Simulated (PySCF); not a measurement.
Frequency calculation, with input and output: CuOOH

CuOOH, computed with RKS-based PBE0, Cu def2-TZVP, O def2-TZVP, H def2-TZVP; non-relativistic Hamiltonian; density fitting (PySCF 2.14.0).

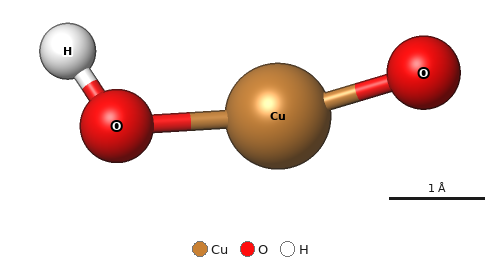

Figure 1. The structure as given in the input (ball-and-stick view, seen on its broad side). Sticks mark near contacts. Bond lengths as drawn: Cu–O 1.65 to 1.73 Å and H–O 0.96 Å.

The input:
```python
from pyscf import gto, scf, dft
mol = gto.M(atom='''
Cu     0.027725     0.023078    -0.149138
O      1.641613    -0.076417     0.192788
O     -1.636290    -0.069958     0.305858
H     -1.999833     0.705560     0.745258''',
    basis={'Cu': 'def2-TZVP', 'O': 'def2-TZVP', 'H': 'def2-TZVP'},
    charge=0, spin=0)
mf = dft.RKS(mol, xc='PBE0')
mf.grids.atom_grid = (75, 302)
aux = {'Cu': 'def2-universal-JKFIT', 'O': 'def2-universal-JKFIT', 'H': 'def2-universal-JKFIT'}
mf = mf.density_fit(auxbasis=aux)
mf.conv_tol = 1e-09
mf.diis_space = 10
mf.max_cycle = 60
mf.verbose = 4
mf.kernel()
```

The script is an equivalent of the set-up of the self-consistent field. The run itself was carried out by a driver, which started from the orbitals of the step before it where there was one and computed the further properties.

Machine: 4 threads of Arm Neoverse V1, 24 GiB of memory available, shared host.

Command:
```bash
OMP_NUM_THREADS=4 python axn.py task.json out
```

What the program printed:
```
init E= -1791.10066828022
  HOMO = -0.309811513518536  LUMO = -0.210981001378642  gap/eV = 2.68932
cycle= 1 E= -1791.10066828023  delta_E= -1.36e-12  |g|= 7.91e-06  |ddm|= 1.35e-05
  HOMO = -0.309813396881834  LUMO = -0.210982294574507  gap/eV = 2.68933
Extra cycle  E= -1791.10066828007  delta_E= 1.61e-10  |g|= 2.9e-05  |ddm|= 2.2e-05
converged SCF energy = -1791.10066828007
```

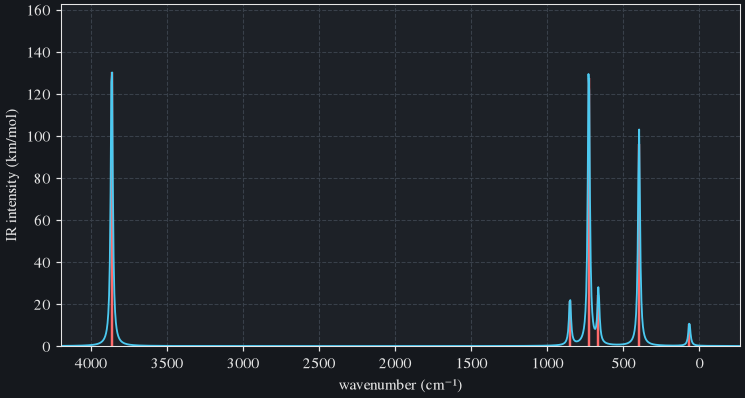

Figure 2. Harmonic infrared spectrum, unscaled: sticks (degenerate modes added up, dark ones marked on the axis) with a Lorentzian envelope of 16 cm⁻¹ full width, scaled to the tallest stick. 6 modes from 65 to 3862 cm⁻¹, none imaginary. The strongest line is at 3862 cm⁻¹ (130 km/mol). All modes, in cm⁻¹ (km/mol): 65 (10.5), 396 (96), 663 (24), 727 (127), 850 (21), 3862 (130).

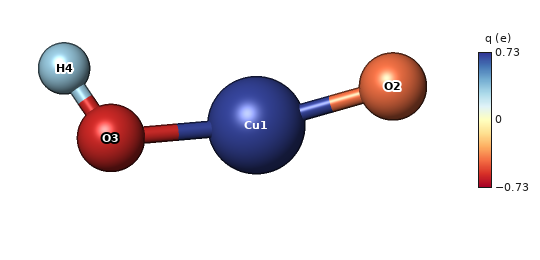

Figure 3. Mulliken charges, as the colour of each atom (ball-and-stick view, seen on its broad side; atoms are numbered from 1 in the order of the input). By element: Cu +0.69, O −0.60 to −0.42 and H +0.33 e.

Key numbers:

- outcome: converged
- total energy: −1791.100668 hartree
- HOMO: −8.43 eV
- LUMO: −5.74 eV
- zero-point energy: 0.014951 hartree
- dipole moment: 2.40 D
- wavenumbers, lowest and highest: 65 and 3862 cm⁻¹
- wall time: 1.7 min (CPU time 4.6 min)
- peak memory: 1.3 GiB
